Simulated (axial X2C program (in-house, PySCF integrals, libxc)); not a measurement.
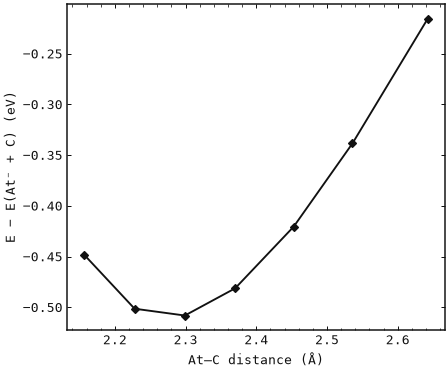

Figure 1. Energy at 7 bond lengths, for one set of occupations held fixed; the line joins the points. A polynomial of degree 5 through 7 points gives rₑ = 2.275 Å, ωₑ = 420.0 cm⁻¹, ωₑxₑ = 3.2 cm⁻¹ and Bₑ = 0.2870 cm⁻¹. The minimum lies 0.51 eV below At⁻ + C, each computed as one determinant at the same level.

Relativistic diatomic calculation for AtC⁻

System: AtC⁻, single determinant with M_S = 0 and |Λ| = 0 (not the lowest found).
Method: PBE0, spin-free X2C-1e, At dyall-acv3z, C dyall-av3z (cores contracted) (axial X2C program (in-house, PySCF integrals, libxc)).

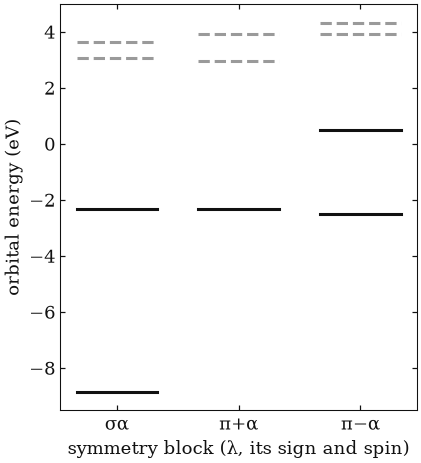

Figure 2. Orbital energies near the frontier at 2.37 Å, filled (solid) and empty (dashed); a label such as π−α means λ = −1 and α spin, and the β levels equal the α ones. The highest filled orbital (π−α; 76 % C p, 10 % At p) lies at 0.50 eV, the lowest empty one (π+α; 78 % C p, 13 % At d) at 2.95 eV. A filled level above zero is held only by the finite basis .

Input and output of the run follow.

## Input
```
{"zs": [85, 6], "q": -1, "bas": ["dyall-acv3z", "dyall-av3z"], "levels": ["PBE0", "HF", "PBEsol"], "cc": true, "r0": 2.22, "thr": -1.0, "nmax": 90, "npts": 10, "nst": 2, "ntry": 6}
```

The line is the task of a batch: nuclear charges, charge, bases, the levels to run, a first guess of the distance and further settings. This report covers PBE0 without spin-orbit coupling. The log is that of the reference distance 2.37 Å, started from orbitals converged before.

Launched within a batch (the task file carries these settings):
```bash
python <driver script> task.json out
```

## The program's output
```
spin-free X2C-1e  PBE0
basis functions 222  fitting functions 1206  grid points 5080
iter        total energy     max residual
   1     -22911.617340772     7.62e-05
   2     -22911.617340772     6.27e-05
   3     -22911.617340788     1.10e-05
   4     -22911.617340789     2.68e-06
converged
one-electron -31517.53229936  Coulomb 8918.38250950  exact exchange -104.97627482  xc functional -321.36485314  nuclear repulsion 113.87357703
```

## The points of the curve

```tsv
R (Å)	E (hartree)	dipole (D; origin at the first atom, positive when the second is positive)	highest filled (eV)	lowest empty (eV)
2.157	−22911.616129	−6.27	0.89	3.11
2.228	−22911.618079	−6.25	0.76	3.10
2.299	−22911.618326	−6.20	0.63	3.03
2.370	−22911.617341	−6.13	0.50	2.95
2.453	−22911.615104	−6.03	0.35	2.85
2.536	−22911.612091	−5.91	0.19	2.74
2.643	−22911.607568	−5.75	−0.01	2.61
```

## Key numbers

```
                    quantity                                                                 value
                     outcome                             converged; a filled level lies above zero
              bond length rₑ                                                               2.275 Å
                          ωₑ                                                            420.0 cm⁻¹
       energy at the minimum                                                  −22911.61840 hartree
   depth below the fragments                                                               0.51 eV
largest ⟨S²⟩ along the curve                                                                  1.00
                    hardware  1 thread of Arm Neoverse V1, 24 GiB of memory available, shared host
                   wall time                                                                 6.7 s
                 peak memory                                                              0.83 GiB
```

## Remarks

The highest filled level (PBE0, up to 0.89 eV) lies above zero. That is common for anions, where the functional's self-interaction leaves the outer electrons unbound; only the finite basis holds them, so such levels depend on it. ⟨S²⟩ reaches 1.00 where a pure state of this multiplicity has 0.00, so the determinant is spin-contaminated. Limits: 7 of the 10 points asked for were kept.
